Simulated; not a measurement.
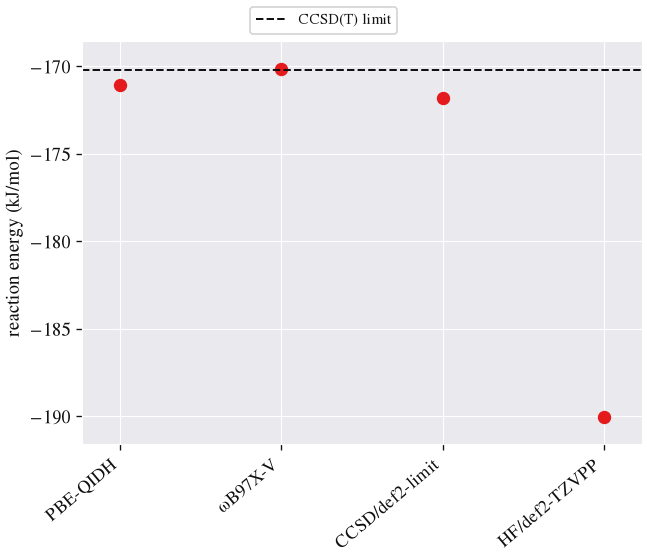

Electronic reaction energy of BSi₂H₇O ([SiH3]BO[SiH3]) + SiH₄O (O[SiH3]) → BSi₂H₇O₂ ([SiH3]OBO[SiH3]) + SiH₄ ([SiH4]) (SMILES in brackets) at several levels (functionals in def2-TZVPP unless a basis is named), isolated molecules at PBE0-D4 triple-zeta geometries, minima by their frequencies, no zero-point or thermal terms. The line is frozen-core CCSD(T) at the basis limit (MP2 extrapolated from triple and quadruple zeta, plus CCSD(T) less MP2 in a smaller set). PBE-QIDH holds a correlation term that converges slowly with the basis, so part of the distance to the limit is basis error. No dispersion term is added to PBE-QIDH.

### Which level comes closest to the line (CCSD(T) limit), and which misses most?

Closest ωB97X-V (−170.1 kJ/mol), against −170.2 kJ/mol; farthest HF/def2-TZVPP (−190.0 kJ/mol).

### What do zero-point energy and temperature add?

Zero-point change −1.8 kJ/mol; at 298.15 K and 1 bar the CCSD(T) limit plus thermal terms gives an enthalpy of reaction of −172.5 and a free energy of −163.0 kJ/mol (harmonic PBE0-D4 modes, ideal gas).

Known limits of this run: one conformer of each flexible molecule.
